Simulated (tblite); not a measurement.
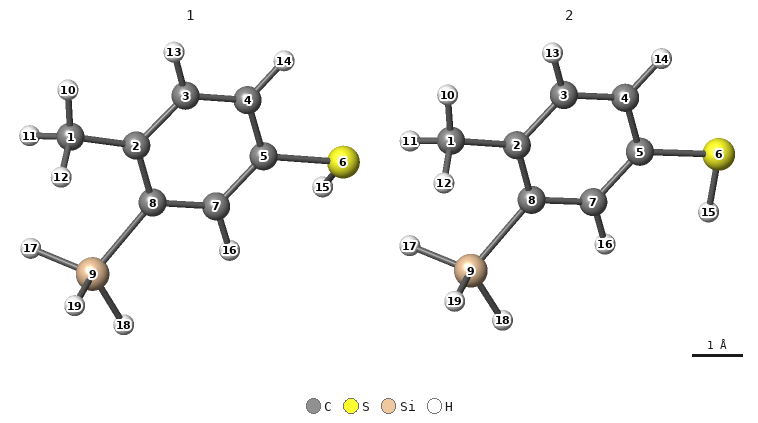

Two geometries of C7H10SSi, drawn at one scale. One is the start of a relaxation, the other its converged end. The picture is a ball-and-stick view, seen at a tilt.

Theory: GFN2-xTB geometry optimisation, gas phase in tblite. 

### Which geometry has the lower energy?

Structure 2 is the relaxed one. Over 71 geometry steps the energy falls by 14.9 kJ/mol. H15 moves most after the best rigid fit: 0.66 Å. Largest moves by element: H 0.66 Å, S 0.21 Å, C 0.13 Å, Si 0.07 Å. Among the contacts that change: Si9–H19 1.495 → 1.465 Å, C2–C3 1.413 → 1.388 Å, Si9–H18 1.487 → 1.464 Å, C2–C8 1.421 → 1.399 Å. Among the angles between lasting bonds that change: C1–C2–C8 123.2° → 120.6°, C8–Si9–H18 110.3° → 108.2°. Groups turn about C5–S6 by about 40°.

Cost: the GFN2-xTB geometry optimisation behind this (19 atoms in its input) needed 1.1 s of wall time on one thread of Arm Neoverse N1, with a peak memory of 0.18 GiB. The host was shared with other jobs, which can slow a run.
